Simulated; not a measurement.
# PbF₂: zone-centre modes as displacements

PbF₂ (space group P4₂/mnm, No. 136). The arrows show how the atoms move in three of the vibrations at the zone centre; half a period later all arrows turn round. Modes computed with PBEsol by linear response, at the computed lattice constants.

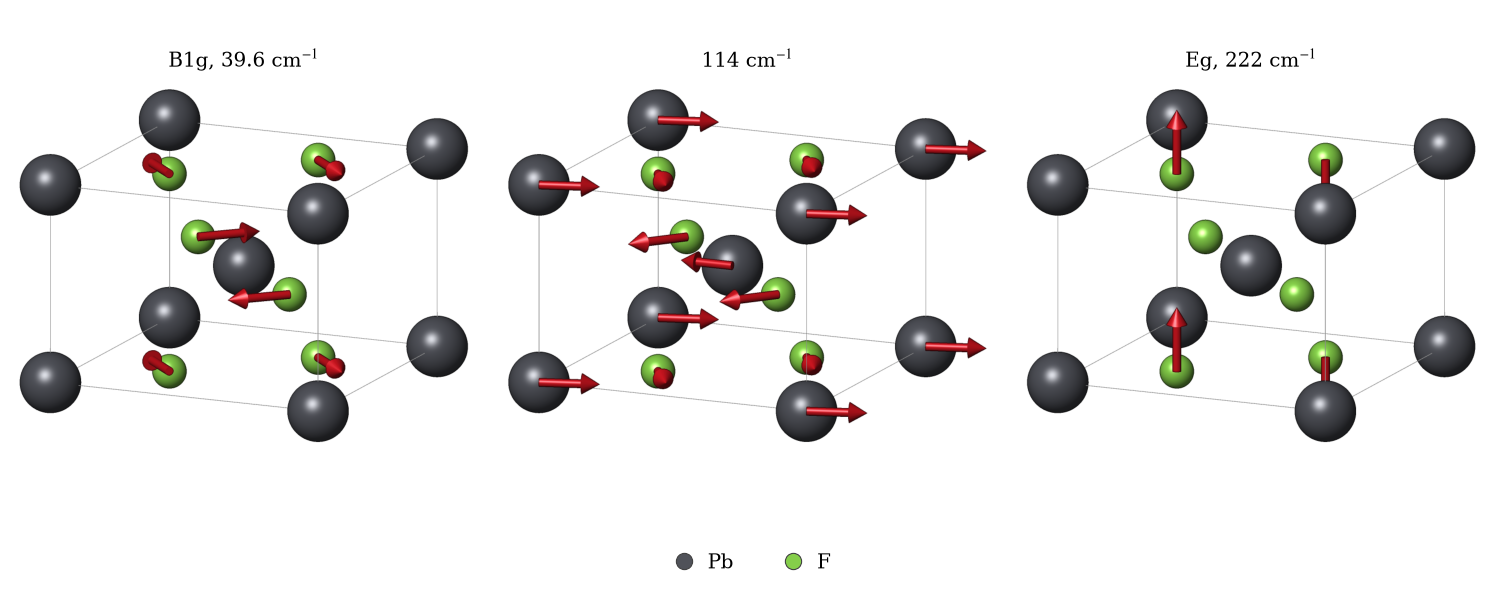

The B1g mode at 39.6 cm⁻¹: the Pb atoms stay at rest and the F atoms move. The mode at 114 cm⁻¹ is twofold, so the motion can also point elsewhere; in it Pb has 85 % of the kinetic energy. It absorbs infrared light. The Eg mode at 222 cm⁻¹ is twofold, so the motion can also point elsewhere; in it only F atoms move. It is seen in Raman scattering.

Away from the zone centre this structure has imaginary frequencies with PBEsol, so it isn't stable at this level.

This is a hypothetical crystal: its structure was drawn up for calculations, not measured.

The run (DFPT phonons and Raman tensors, PBEsol, PbF2, 6 atoms, k-mesh 4×4×6, cutoff 420 eV) took 2.1 min on 8 threads of Arm Neoverse V2, shared host.
